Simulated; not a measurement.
# SiSe2 (1T monolayer): band gap by G0W0 on PBE

Wanted: the fundamental gap of SiSe2 (1T monolayer) with a many-body correction, and what it costs.

Main program and level: unnamed code; PBE, then G0W0 on it, plane waves, PAW.

## (1) Set-up

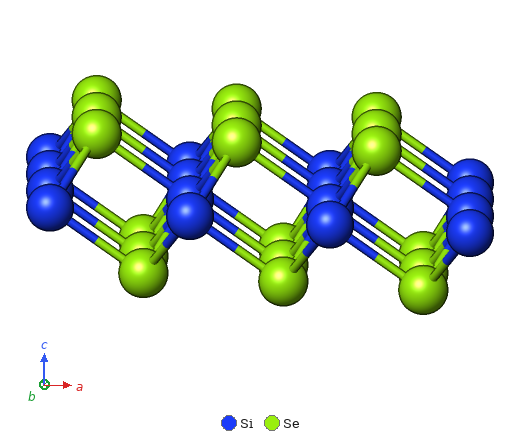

The starting structure, seen nearly edge on (silicon blue, selenium green). 3×3×1 cells are drawn. Some periodic images of atoms are drawn too.

The cell holds 3 atoms: 1 Si and 2 Se. Its edges and angles: a = 3.421 Å, b = 3.421 Å, c = 32.800 Å, α = 90.0°, β = 90.0°, γ = 120.0°. Vacuum lies along c.

The start is a generated structure, not a measured one. The Coulomb interaction is cut off across the vacuum.

## (2) Relaxing the structure

Gaps follow bond lengths, so the structure is brought to rest first.

This step: DFT, PBE, plane waves, PAW; PAW set soft_1.

The input, input.yaml:

```yaml
crystal:
  lattice:
    - [3.4209291, 0.0, 0.0]
    - [-1.71046455, 2.9626115051, 0.0]
    - [0.0, 0.0, 32.8]
  atoms:
    - { symbol: Si, position: [0.0, 0.0, 0.5] }
    - { symbol: Se, position: [0.3333333333, 0.6666666667, 0.5423796825] }
    - { symbol: Se, position: [0.6666666667, 0.3333333333, 0.4576203175] }
  periodic: [true, true, false]
kpoints:
  mp_grid: { grid: [9, 9, 1] }
hamiltonian:
  xc: pbe
  pseudopotentials: { kind: paw, paw: { folder: soft_1 } }
scf:
  occupations: { method: fermi_dirac, width: 0.02 }
relax:
  f_tol: 0.01
  max_steps: 100
  cell: {}
```

Run with:

```console
dft run input.yaml --threads 4 --pin off --max-ram 17510MiB --backend cpu --events-out ev --progress --plain --runs-dir out
```

Numbers of over 12 decimals in the logs are rounded to 6 here.

What it wrote:

```text
Engine: dft, aarch64-unknown-linux-gnu
Pseudopotentials: kind: paw
Pseudopotential: Si, paw, valence charge 4, recommended cutoff 420 eV (normal), soft_1/Si.paw
Pseudopotential: Se, paw, valence charge 16, recommended cutoff 420 eV (normal), soft_1/Se.paw
Functional definition: PBE
  parameter kappa = 0.804
  parameter beta = 0.066725
  exchange = pbe_x(kappa = kappa, mu = beta*pi^2/3)
  correlation = pbe_c(beta = beta)
Crystal: 3 atoms, lattice volume = 332.424 Å³
Basis set: ecut = 420 eV, 6481 PW (Γ), exchange–correlation on 48×48×450 points (8 copies of the dense FFT grid, shifted against one another)
Bands: 22, of which v1, the nominal top of the filled ones, is band 18 counted from 1 (17 counted from 0)
Symmetry: 12 space group operations
Space group: P-3m1 (ITA 164), of the structure as read, at distance tolerance 6.9e-5 Å
k-points: 12 of 81
Non-local potential: Si, projectors of the file, l = 0: 2, l = 1: 2, l = 2: 1
Non-local potential: Se, projectors of the file, l = 0: 2, l = 1: 2, l = 2: 3, l = 3: 1
PAW form: soft (Blöchl's): semilocal exchange-correlation on the pseudo side does not see the compensation charge
PAW one-centre angular grid: Si, 110 points (default); XC on 64 Gauss nodes
PAW one-centre angular grid: Se, 590 points (default); XC on 64 Gauss nodes
Initial density: superposition of atomic densities (neutral atoms: chi_scale 0, normalization atom)
Initial wavefunctions: pseudopotential atomic-orbital guess
Functional: x = pbe(κ = 0.804, μ = 0.219515), c = pbe(β = 0.066725)
iter 1 solved again at ethr=1.84e-3 eV; its pass at ethr=3.10e-3 eV (dr2=6.64e-1 eV) is discarded
SCF iter   1: F=—  HF=-11575.018571 eV  |F-HF|=—  |Δ(HF+E_count)|=         —  Δρ=1.45e-2  dr2=6.67e-1  ethr=1.84e-3  ⟨swp⟩=2.0  Hψ=2639  notcnv=0
preconditioner: auto → Resta (q_TF=auto, 1.884 Å⁻¹)  ε∞=1.6  [insulator: Δε(μ)=0.814 eV  Ē_g=10.621 eV  σ=0.020 eV  W_gap=1.00  n_scr=18 (ndim 8)  ℏωp=8.1 eV  f_vac=0.789  D(μ)=0.00/eV (n_scr^D=0)  ε∞_Penn≈1.6  vacuum switching on, ρ_ref=8.2e-3 e/Å³]
SCF iter   2: F=—  HF=-11574.885215 eV  |F-HF|=—  |Δ(HF+E_count)|=   1.33e-1  Δρ=6.98e-3  dr2=1.11e-1  ethr=1.84e-3  ⟨swp⟩=3.7  Hψ=479  notcnv=0
SCF iter   3: F=—  HF=-11574.873864 eV  |F-HF|=—  |Δ(HF+E_count)|=   1.14e-2  Δρ=1.74e-3  dr2=1.88e-2  ethr=3.10e-4  ⟨swp⟩=3.5  Hψ=516  notcnv=0
SCF iter   4: F=—  HF=-11574.871289 eV  |F-HF|=—  |Δ(HF+E_count)|=   2.58e-3  Δρ=5.11e-4  dr2=2.22e-3  ethr=5.22e-5  ⟨swp⟩=4.6  Hψ=531  notcnv=0
SCF iter   5: F=—  HF=-11574.870863 eV  |F-HF|=—  |Δ(HF+E_count)|=   4.25e-4  Δρ=1.68e-4  dr2=4.31e-5  ethr=6.16e-6  ⟨swp⟩=3.1  Hψ=508  notcnv=0
SCF iter   6: F=—  HF=-11574.870839 eV  |F-HF|=—  |Δ(HF+E_count)|=   2.41e-5  Δρ=4.22e-5  dr2=3.54e-6  ethr=1.20e-7  ⟨swp⟩=3.1  Hψ=443  notcnv=0
SCF iter   7: F=—  HF=-11574.870843 eV  |F-HF|=—  |Δ(HF+E_count)|=   4.00e-6  Δρ=4.92e-6  dr2=1.11e-7  ethr=9.84e-9  ⟨swp⟩=3.0  Hψ=461  notcnv=0
SCF iter   8: F=-11574.870843 eV  HF=-11574.870843 eV  |F-HF|=2.07e-9  |Δ(HF+E_count)|=   4.23e-8  Δρ=7.04e-7  dr2=1.87e-9  ethr=2.78e-10  ⟨swp⟩=7.1  Hψ=1123  notcnv=0
SCF 1 converged in 8 iterations: F = -11574.870843 eV  dr2 = 1.87e-9
  greatest PAW one-centre occupation: 1.000 electrons in one spin orbital (limit 2), on the Se atom at site 2 (counted from 0), in its partial waves of l = 2
relax step   1: F+E_penalty+E_count = -11574.87084309 eV  Δ(F+E_penalty+E_count) = +0.000e0 eV  max|allowed force component| = 9.639e-1 eV/Å  Δτ_max = 0.0000 Å  P = +4.464 N/m  Ω = 332.424 Å³  fix = [c, alpha, beta]  reactions: c +0.000 N/m  (8 SCF iters, dr2 threshold 1.00e-7 eV, accepted)
[...]
relax step   2: F+E_penalty+E_count = -11574.96316545 eV  Δ(F+E_penalty+E_count) = -9.232e-2 eV  max|allowed force component| = 2.004e-1 eV/Å  Δτ_max = 0.0712 Å  P = +1.553 N/m  Ω = 339.712 Å³  energy of the carried Pulay correction = -9.986e-5 eV  fix = [c, alpha, beta]  reactions: c +0.000 N/m  (6 SCF iters, dr2 threshold 3.00e-7 eV, accepted)
[...]
relax step   3: F+E_penalty+E_count = -11574.98191157 eV  Δ(F+E_penalty+E_count) = -1.875e-2 eV  max|allowed force component| = 2.534e-2 eV/Å  Δτ_max = 0.0273 Å  P = -0.076 N/m  Ω = 350.207 Å³  energy of the carried Pulay correction = -2.399e-4 eV  fix = [c, alpha, beta]  reactions: c -0.000 N/m  (6 SCF iters, dr2 threshold 3.00e-7 eV, accepted)
[...]
relax step   4: F+E_penalty+E_count = -11574.98203044 eV  Δ(F+E_penalty+E_count) = -1.189e-4 eV  max|allowed force component| = 2.113e-3 eV/Å  Δτ_max = 0.0024 Å  P = -0.004 N/m  Ω = 349.609 Å³  energy of the carried Pulay correction = -2.321e-4 eV  fix = [c, alpha, beta]  reactions: c -0.000 N/m  (5 SCF iters, dr2 threshold 4.01e-8 eV, accepted)
[...]
relax step   5: F+E_penalty+E_count = -11574.98223479 eV  Δ(F+E_penalty+E_count) = -2.044e-4 eV  max|allowed force component| = 2.017e-3 eV/Å  Δτ_max = 0.0000 Å  P = -0.005 N/m  Ω = 349.609 Å³  fix = [c, alpha, beta]  reactions: c -0.000 N/m  stress off target by 4.77e-3 N/m on what of the cell is left free  SCF on the basis re-selected at this cell (its energy is not comparable with the rows above)  (8 SCF iters)
basis re-selected at this cell: Δ(F+E_penalty+E_count) = -2.044e-4 eV, ΔP = -0.001 N/m vs the last step (what re-selecting the basis moved, of the pressure what is left beyond the Pulay correction that the steps carried, after the strain that the cell walked since its last selection, with what the two solves' SCF thresholds leave and, on support functions, any second-order correction that the steps lacked; it is no m [...]
SCF converged after 8 iterations
Free energy (F): -11574.982235 eV
Harris-Foulkes:  -11574.982235 eV  (|F-HF|=1.28e-9)
Internal energy: -11574.982235 eV  (E = F + TS)
E sigma→0 (E₀):  -11574.982235 eV
Entropy (-TS):   -0.000000 eV (-0.000 meV/atom)
Fermi energy:    -5.381605 eV
--- Per-component energies (eV) ---
  E_band       = -1234.118816
  E_kinetic    = 264.469422
  E_local      = -77410.922287  (includes V_loc(G=0)·N_el)
  E_nonlocal   = -688.302996
  E_hartree    = 38603.904804
  E_xc         = -227.308680
  E_vxc        = -229.504588  (∫ρ·V_xc dr)
  E_paw        = -4771.322353  (= ΣΔE_a)
  E_vpaw       = -377.667149  (= ΣTr[D̂ρ^β])
  E_aug_tail   = -0.000734  (compensation charges beyond the density's cutoff)
  E_ewald      = 32654.500589
  E_smearing   = -0.000000  (= −TS)
  E_closure    = 0.000000  (closes the sum)
  Σ components = -11574.982235   (vs F -11574.982235, Δ=0.00e0)
--- Forces (eV/Å), atoms counted from 1 ---
  atom   1  Si    -0.00000000     0.00000000     0.00000000
  atom   2  Se     0.00000000     0.00000000     0.00201701
  atom   3  Se    -0.00000000    -0.00000000    -0.00201701
  max |Σ_I F_I| component: 4.34e-19 eV/Å
--- 2D stress c σ (N/m, compression-positive) ---
       -0.004770      -0.000000      -0.000000
       -0.000000      -0.004770      -0.000000
       -0.000000      -0.000000      -0.000000
  P = ½ c Tr σ = -0.0048 N/m
--- Relaxed structure (4 steps of the walk, 4 accepted, 1 SCFs on fresh bases) ---
  F+E_penalty+E_count = -11574.98223479 eV   max|allowed force component| = 2.017e-3 eV/Å   (the final SCF, on the basis selected at the relaxed cell)
  cell:  # Å, volume = 349.6090 Å³
    - [3.508238, 0, 0]
    - [-1.754119, 3.038224, 0]
    - [0, 0, 32.8]
  atoms:
    - { symbol: Si, position: [0, 0, 0.5] }
    - { symbol: Se, position: [0.333333, 0.666667, 0.543789] }
    - { symbol: Se, position: [0.666667, 0.333333, 0.456211] }
```

Wall time 7 s (4 threads of Arm Neoverse V1, shared host); peak memory 0.62 GiB.

The steps of the relaxation:

```tsv
step	energy less that of the first step (eV)	largest force component (eV/Å)	volume (Å³)
1	0.0000	0.9639	332.42
2	-0.0923	0.2004	339.71
3	-0.1111	0.0253	350.21
4	-0.1112	0.0021	349.61
5*	-0.1114	0.0020	349.61
```

Relaxation steps marked * repeat the geometry before them on a plane-wave basis chosen anew for their cell, so energy and pressure can jump there.

Forces are held to the 12 operations that the run works with; a distortion that breaks them can't arise in this run.

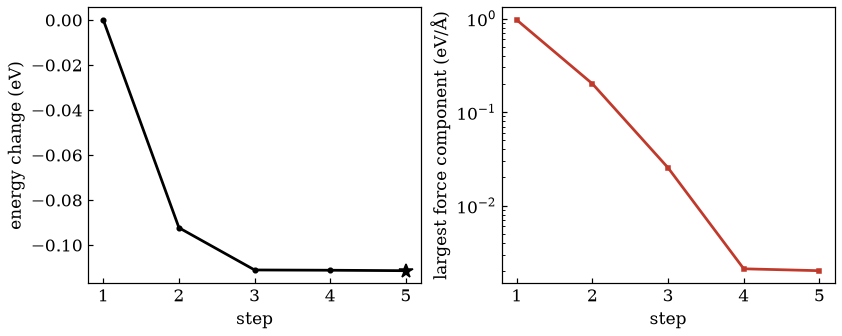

Energy and largest force along the relaxation. Stars mark steps on a basis chosen anew.

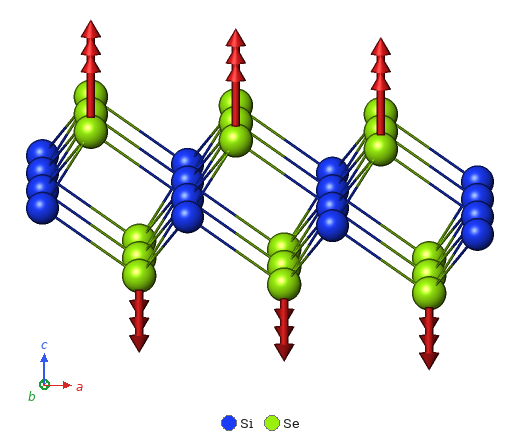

Displacements in the relaxation, exaggerated, measured against the changing cell; the longest in the cell stands for 0.05 Å. 3×3×1 cells are drawn. Some periodic images of atoms are drawn too.

```tsv
cell as run	before	after	change
a (Å)	3.421	3.508	+2.6 %
b (Å)	3.421	3.508	+2.6 %
```

The atoms that moved most (Å, along periodic axes as changes of fractional coordinates times the final cell, across vacuum about the mean position):

```tsv
atom	dx	dy	dz	length
Se2	0.000	0.000	0.046	0.046
Se3	0.000	0.000	-0.046	0.046
```

Final coordinates:

```xyz
3
Lattice="3.5082 0.0000 0.0000 -1.7541 3.0382 0.0000 0.0000 0.0000 32.8000" Properties=species:S:1:pos:R:3
Si    0.0000    0.0000   16.4000
Se    0.0000    2.0255   17.8363
Se    1.7541    1.0127   14.9637
```

## (3) The PBE band structure

The cheap functional maps the bands first; the places of the edges decide which points the dearer methods must see.

The cell differs from the one that the last finished run ended in (c 32.800 → 28.900 Å).

The input, input.yaml:

```yaml
crystal:
  lattice:
    - [3.5082383166, 0.0, 0.0]
    - [-1.7541191583, 3.0382235047, 0.0]
    - [0.0, 0.0, 28.9]
  atoms:
    - { symbol: Si, position: [0.0, 0.0, 0.5] }
    - { symbol: Se, position: [0.3333333333, 0.6666666667, 0.5496987747] }
    - { symbol: Se, position: [0.6666666667, 0.3333333333, 0.4503012253] }
  periodic: [true, true, false]
kpoints:
  mp_grid: { grid: [6, 6, 1] }
  band_path:
    path:
      - [0, 0, 0]
      - [0.5, 0, 0]
      - [0.3333333333333, 0.3333333333333, 0]
      - [0, 0, 0]
    npoints: 10
hamiltonian:
  xc: pbe
  pseudopotentials: { kind: paw, paw: { folder: soft_1 } }
scf:
  occupations: { method: fermi_dirac, width: 0.02 }
  n_extra_bands: 5
output:
  eigenvalues: true
  forces: true
  stress: true
  write_density: true
  write_potential: true
  elf: true
  volumetric_format: npy
```

What it wrote:

```text
[...]
Crystal: 3 atoms, lattice volume = 308.040 Å³
Basis set: ecut = 420 eV, 5971 PW (Γ), exchange–correlation on 48×48×400 points (8 copies of the dense FFT grid, shifted against one another)
Bands: 23, of which v1, the nominal top of the filled ones, is band 18 counted from 1 (17 counted from 0)
Symmetry: 12 space group operations
[...]
k-points: 7 of 36
[...]
SCF iter   8: F=-11574.962401 eV  HF=-11574.962401 eV  |F-HF|=5.23e-8  |Δ(HF+E_count)|=   3.69e-7  Δρ=2.01e-6  dr2=1.05e-8  ethr=2.78e-10  ⟨swp⟩=21.0  Hψ=1607  notcnv=0
SCF 1 converged in 8 iterations: F = -11574.962401 eV  dr2 = 1.05e-8
  Residual-converged pass: ⟨swp⟩=1.0  Hψ=189  notcnv=0  max |occ|·‖R‖ = 7.0e-9 eV (tolerance 1.0e-8 eV)  dr2=1.05e-8  dr2_onsite=5.47e-8  max |Δocc| = 1.1e-15
[...]
NSCF: frozen V_eff on 31 k-points
SCF converged after 8 iterations
Free energy (F): -11574.962401 eV
[...]
Internal energy: -11574.962400 eV  (E = F + TS)
E sigma→0 (E₀):  -11574.962400 eV
Entropy (-TS):   -0.000001 eV (-0.000 meV/atom)
Fermi energy:    -5.406476 eV
[...]
--- Forces (eV/Å), atoms counted from 1 ---
  atom   1  Si     0.00000000     0.00000000     0.00000000
  atom   2  Se     0.00000000    -0.00000000    -0.02392453
  atom   3  Se    -0.00000000     0.00000000     0.02392453
  max |Σ_I F_I| component: 2.31e-18 eV/Å
--- 2D stress c σ (N/m, compression-positive) ---
        0.113097       0.000000       0.000000
       -0.000000       0.113097       0.000000
        0.000000       0.000000       0.000000
  P = ½ c Tr σ = 0.1131 N/m
--- Band table (eV; the first three rows and the last of 7) ---
  k-point 0: bands = [... 14 lower, -6.1651, -6.1651, -5.9702, -5.9702, -3.4216, -2.1632, -1.3240, -1.3240, ... 1 higher]
  k-point 1: bands = [... 14 lower, -7.2895, -7.2477, -6.9133, -5.6586, -2.9506, -1.5433 (-1.5433°), -0.6947 (-0.6947°), -0.3430, ... 1 higher]
  k-point 2: bands = [... 14 lower, -8.6444, -8.2061, -6.6958, -6.0337, -4.4748, -1.1789, -0.7066, 0.1490, ... 1 higher]
  k-point 6: bands = [... 14 lower, -10.3676, -9.9420, -6.8622, -6.8622, -3.6135, -0.1437, -0.1437, 0.8922, ... 1 higher]
  ° read free of the cell's end (the report's vacuum.weakly_bound_levels)
```

Wall time 2.6 s (4 threads); peak memory 0.57 GiB.

In the SCF lines HF is the Harris–Foulkes energy and dr2 the Hartree energy of the density residual, in eV; the loop may stop once dr2 is under the threshold and the program's other checks hold. Hψ counts applications of the Hamiltonian.

Numbers from this step:

* filled bands: 18
* gap: 0.4780 eV
* valence top at: k = (0.150, 0.000, 0.000)
* conduction bottom at: M
* least direct gap: 1.087 eV
* cell height: 28.9 Å
* thickness between outer atoms: 2.873 Å
* ionisation potential (top face): 5.646 eV
* electron affinity (top face): 5.168 eV

The gap is indirect, with the least direct gap 0.61 eV higher.

Electronic bands along the path, in eV, zero at the top of the highest nominally filled band:

```tsv
point	band 15	band 16	band 17	band 18	band 19	band 20	band 21	band 22
Γ	-0.52	-0.52	-0.32	-0.32	2.22	3.48	4.32	4.32
M	-2.91	-2.82	-1.16	-0.61	0.48	4.22	4.90	5.52
K	-4.72	-4.30	-1.22	-1.22	2.03	5.50	5.50	6.54
Γ	-0.52	-0.52	-0.32	-0.32	2.22	3.48	4.32	4.32
```

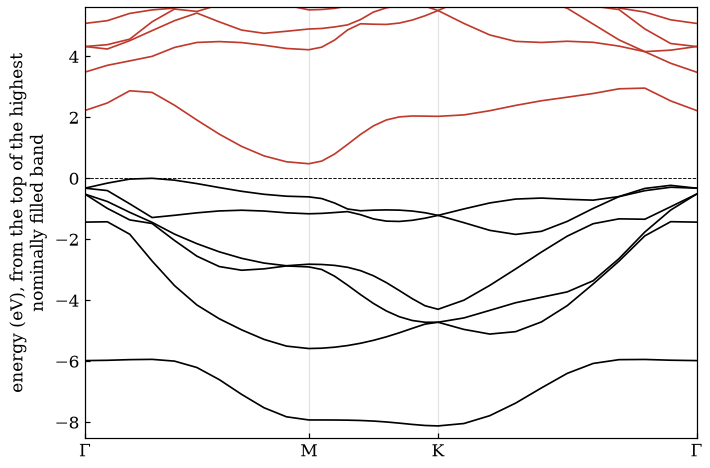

Electronic bands along the path; lines of filled and empty bands in two colours.

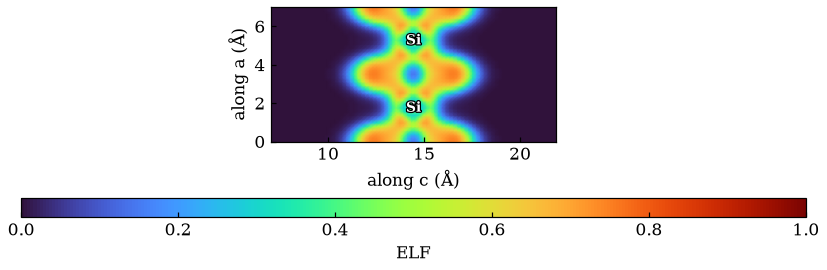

ELF in the ca plane at fractional y = 0.000, with atoms of Si within 0.2 Å of it. It is the smooth field of the valence electrons, not physical close to the nuclei. The map starts off the cell's origin, so that atoms lie inside it. The far vacuum is left out of the map.

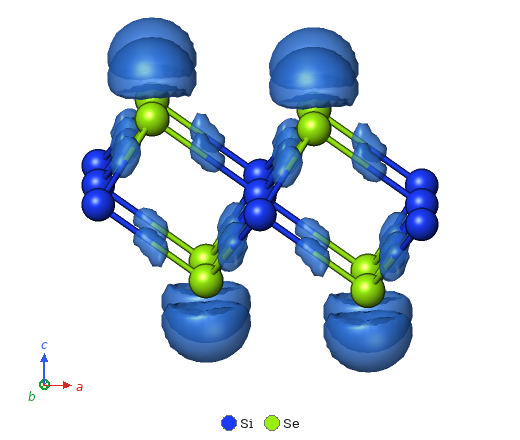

Surface of ELF = 0.81. 2×2×1 cells are drawn.

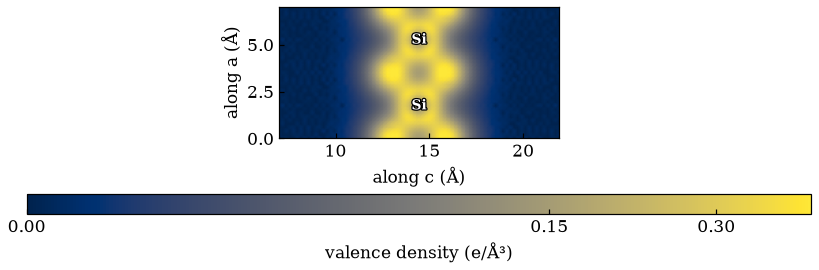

Valence density in the ca plane at fractional y = 0.000, with atoms of Si within 0.2 Å of it. It is the smooth field of the valence electrons, not physical close to the nuclei. The map starts off the cell's origin, so that atoms lie inside it. The colour scale is stretched toward low values. The far vacuum is left out of the map.

[end of part 1 of 2]

[Paths, hosts, dates, memory and timing lines, banners, echoed tables and standing remarks are left out of the program output.]

[Logs are printed without paths, hosts, clocks, repeated set-up lines and the standing remarks that a program may print on its own settings, such as how far it seeks lower states.]

[Runs of the session that timed out or met a known fault of the program may be left out.]

[Cells called generated may have been cut or substituted from an entry of the Crystallography Open Database or the Materials Project.]

[Hosts, paths, dates, database ids (printed as entryN), source tags and the programs' standing remarks are cut or masked in the printed files.]
